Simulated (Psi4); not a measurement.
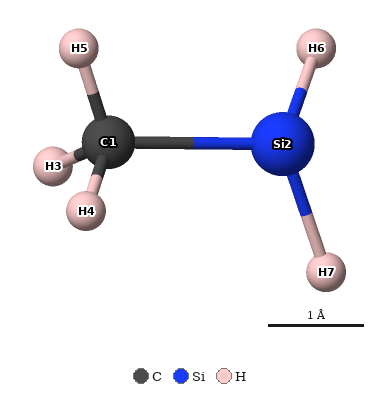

**Figure 1.** The structure (ball-and-stick view, seen at a tilt; atoms are numbered from 1 in the order of the input).

**Single-point calculation of CH5Si**

CH5Si, multiplicity 2, SMILES C[SiH2], computed with M06-2X/STO-3G, UKS (Psi4 1.11).

The geometry comes from this level: PBE0-D4/def2-TZVP.

Output:
```
Psi4 1.11 release

   => Loading Basis Set <=

    Name: STO-3G
    Role: ORBITAL
    Keyword: BASIS

         ---------------------------------------------------------
                                   SCF
                              UKS Reference
                        1 Threads,   1525 MiB Core
         ---------------------------------------------------------

  ==> Geometry <==

    Molecular point group: c1
    Full point group: C1

    Geometry (in Bohr), charge = 0, multiplicity = 2:

       Center              X                  Y                   Z               Mass
    ------------   -----------------  -----------------  -----------------  -----------------
         C           -0.374589954704    -2.318736322577    -0.219513078434    12.000000000000
         SI           0.190060205296     1.154580287423     0.193958991566    27.976926534650
         H           -0.529925444704    -2.794380392577    -2.226024278434     1.007825032230
         H            1.178386975296    -3.414966452577     0.582297711566     1.007825032230
         H           -2.121641764704    -2.894157932577     0.714578541566     1.007825032230
         H           -1.940983944704     2.688282017423    -0.825926198434     1.007825032230
         H            2.598327185296     1.973209647423    -1.015465728434     1.007825032230

  Running in c1 symmetry.

  Rotational constants: A =      2.43780  B =      0.39214  C =      0.37297 [cm^-1]
  Rotational constants: A =  73083.40448  B =  11756.09878  C =  11181.40587 [MHz]
  Nuclear repulsion =   55.683077169544077

  Charge       = 0
  Multiplicity = 2
  Electrons    = 25
  Nalpha       = 13
  Nbeta        = 12

  ==> Algorithm <==

  SCF Algorithm Type is PK.
  DIIS enabled.
  MOM disabled.
  Fractional occupation disabled.
  Guess Type is SAD.
  Energy threshold   = 1.00e-06
  Density threshold  = 1.00e-06
  Integral threshold = 1.00e-12

  ==> Primary Basis <==

  Basis Set: STO-3G
    Blend: STO-3G
    Number of shells: 13
    Number of basis functions: 19
    Number of Cartesian functions: 19
    Spherical Harmonics?: true
    Max angular momentum: 1

  ==> DFT Potential <==

   => LibXC <=

    Version 7.1.2

   => Composite Functional: M06-2X <=

    Deriv               =              1
    GGA                 =           TRUE
    Meta                =           TRUE

    Exchange Hybrid     =           TRUE
    MP2 Hybrid          =          FALSE

   => Exchange Functionals <=

    1.0000   XC_HYB_MGGA_X_M06_2X

   => Exact (HF) Exchange <=

    0.5400               HF

   => Correlation Functionals <=

    1.0000   XC_MGGA_C_M06_2X

   => LibXC Density Thresholds  <==

    XC_MGGA_C_M06_2X:  1.00E-12
    XC_HYB_MGGA_X_M06_2X:  1.00E-15

   => Molecular Quadrature <=

    Radial Scheme          =       TREUTLER
    Pruning Scheme         =           NONE
    Nuclear Scheme         =       TREUTLER

    Blocking Scheme        =         OCTREE
    BS radius alpha        =              1
    Pruning alpha          =              1
    Radial Points          =             99
    Spherical Points       =            590
    Total Points           =         385407
    Total Blocks           =           2776
    Max Points             =            256
    Max Functions          =             19
    Weights Tolerance      =       1.00E-15

  ==> Integral Setup <==

  Using in-core PK algorithm.
   Calculation information:
      Number of atoms:                   7
      Number of AO shells:              13
      Number of primitives:             39
      Number of atomic orbitals:        19
      Number of basis functions:        19

      Integral cutoff                 1.00e-12
      Number of threads:                 1

  Performing in-core PK
  Using 36290 doubles for integral storage.
  We computed 4092 shell quartets total.
  Whereas there are 4186 unique shell quartets.

  ==> DiskJK: Disk-Based J/K Matrices <==

    J tasked:                  Yes
    K tasked:                  Yes
    wK tasked:                  No
    Memory [MiB]:              686
    Schwarz Cutoff:          1E-12

  Cached 100.0% of DFT collocation blocks in 0.447 [GiB].

  Minimum eigenvalue in the overlap matrix is 2.3337399226E-01.
  Reciprocal condition number of the overlap matrix is 1.0182631896E-01.
    Using symmetric orthogonalization.

  ==> Pre-Iterations <==

  SCF Guess: Superposition of Atomic Densities via on-the-fly atomic UHF (no occupation information).

   -------------------------
    Irrep   Nso     Nmo
   -------------------------
     A         19      19
   -------------------------
    Total      19      19
   -------------------------

  ==> Iterations <==

                        Total Energy        Delta E     RMS |[F,P]|

   @UKS iter SAD:  -325.07071165840921   -3.25071e+02   0.00000e+00
   @UKS iter   1:  -326.70410410214430   -1.63339e+00   3.98272e-03 DIIS/ADIIS
   @UKS iter   2:  -326.70941830843032   -5.31421e-03   1.31129e-03 DIIS/ADIIS
   @UKS iter   3:  -326.70996872762572   -5.50419e-04   2.41956e-04 DIIS/ADIIS
   @UKS iter   4:  -326.70999407632451   -2.53487e-05   1.13967e-04 DIIS/ADIIS
   @UKS iter   5:  -326.70999864106420   -4.56474e-06   3.04087e-05 DIIS
   @UKS iter   6:  -326.70999932160231   -6.80538e-07   5.80945e-06 DIIS
   @UKS iter   7:  -326.70999935036838   -2.87661e-08   1.06499e-06 DIIS
   @UKS iter   8:  -326.70999935131420   -9.45818e-10   1.67950e-07 DIIS
  Energy and wave function converged.

  ==> Post-Iterations <==

   Electrons on quadrature grid:
      Nalpha   =   13.0000000429 ; deviation = 4.291e-08
      Nbeta    =   12.0000000027 ; deviation = 2.659e-09
      Ntotal   =   25.0000000456 ; deviation = 4.557e-08

   @Spin Contamination Metric:   1.033446277E-03
   @S^2 Expected:                7.500000000E-01
   @S^2 Observed:                7.510334463E-01
   @S   Expected:                5.000000000E-01
   @S   Observed:                5.000000000E-01

    Orbital Energies [Eh]
    ---------------------

    Alpha Occupied:

       1A    -66.209079     2A    -10.324663     3A     -5.331563
       4A     -3.559301     5A     -3.551201     6A     -3.551161
       7A     -0.735147     8A     -0.523898     9A     -0.424706
      10A     -0.422182    11A     -0.323663    12A     -0.314595
      13A     -0.150159

    Alpha Virtual:

      14A      0.357700    15A      0.390569    16A      0.401928
      17A      0.552481    18A      0.565675    19A      0.583846

    Beta Occupied:

       1A    -66.202281     2A    -10.324555     3A     -5.325247
       4A     -3.547743     5A     -3.547700     6A     -3.536726
       7A     -0.731161     8A     -0.492397     9A     -0.422852
      10A     -0.415948    11A     -0.313063    12A     -0.304096

    Beta Virtual:

      13A      0.113892    14A      0.374526    15A      0.423574
      16A      0.436784    17A      0.557301    18A      0.571277
      19A      0.584904

    Final Occupation by Irrep:
              A
    DOCC [    12 ]
    SOCC [     1 ]
    NA   [    13 ]
    NB   [    12 ]

  @UKS Final Energy:  -326.70999935131420

   => Energetics <=

    Nuclear Repulsion Energy =             55.6830771695440774
    One-Electron Energy =                -563.1807556144267437
    Two-Electron Energy =                 194.2665307961895280
    DFT Exchange-Correlation Energy =     -13.4788517026209931
    Empirical Dispersion Energy =           0.0000000000000000
    VV10 Nonlocal Energy =                  0.0000000000000000
    Total Energy =                       -326.7099993513141953

  UHF NO Occupations:
  HONO-2 :   11  A 1.9998278
  HONO-1 :   12  A 1.9997422
  HONO-0 :   13  A 1.0000000
  LUNO+0 :   14  A 0.0002578
  LUNO+1 :   15  A 0.0001722
  LUNO+2 :   16  A 0.0000724
  LUNO+3 :   17  A 0.0000142

Computation Completed

Properties will be evaluated at   0.000000,   0.000000,   0.000000 [a0]

Properties computed using the SCF density matrix

 Multipole Moments:

 ------------------------------------------------------------------------------------
     Multipole            Electronic (a.u.)      Nuclear  (a.u.)        Total (a.u.)
 ------------------------------------------------------------------------------------

 L = 1.  Multiply by 2.5417464519 to convert [e a0] to [Debye]
 Dipole X            :          0.4101086           -0.4025338            0.0075748
 Dipole Y            :          2.1839640           -2.1903070           -0.0063431
 Dipole Z            :          1.5754101           -1.3721925            0.2032176
 Magnitude           :                                                    0.2034576

 ------------------------------------------------------------------------------------

	total time  =          5 seconds =       0.08 minutes

    Psi4 run time: 0:00:05.53
```

This output came from the following input.

Input (input.in):
```
memory 1.6 GB

molecule {
  0 2
  C     -0.23168042    -1.51782802     0.17990193
  Si     0.33296974     1.95548859     0.59337400
  H     -0.38701591    -1.99347209    -1.82660927
  H      1.32129651    -2.61405815     0.98171272
  H     -1.97873223    -2.09324963     1.11399355
  H     -1.79807441     3.48919032    -0.42651119
  H      2.74123672     2.77411795    -0.61605072
  units bohr
  symmetry c1
}

set basis STO-3G
set reference uks
set puream true
set scf_type pk
set dft_radial_points 99
set dft_spherical_points 590
set maxiter 100

energy('m06-2x')
```

Launched with:
```bash
psi4 input.in input.out -n 1
```

Results in brief:

| quantity | value |
| --- | --- |
| outcome | converged |
| total energy | −326.709999 hartree |
| basis functions | 19 |
| ⟨S²⟩ | 0.751 |
| dipole moment | 0.52 D |
| hardware | 1 thread of AMD EPYC (Zen 5), 16 GiB of memory available, shared host |
| wall time | 6.3 s |
| peak memory | 0.71 GiB |
